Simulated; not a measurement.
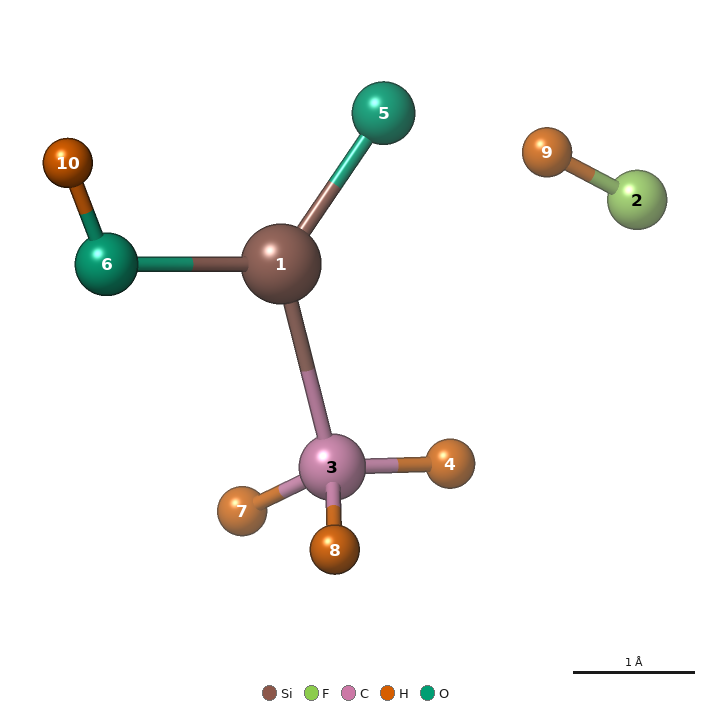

Orthographic view. Distant atoms are faded towards the background colour. The computed structure is the end point of a PBE0-D4/def2-TZVP optimisation.

List the bonded neighbours of every atom.

Si1: C3, O5, O6
F2: H9
C3: Si1, H4, H7, H8
H4: C3
O5: Si1
O6: Si1, H10
H7: C3
H8: C3
H9: F2
H10: O6

Cost: the PBE0-D4/def2-TZVP run behind this (10 atoms in its input) needed 84 s on 4 threads of Arm Neoverse V1. The host was shared, so the time is rough. The program was a development build.
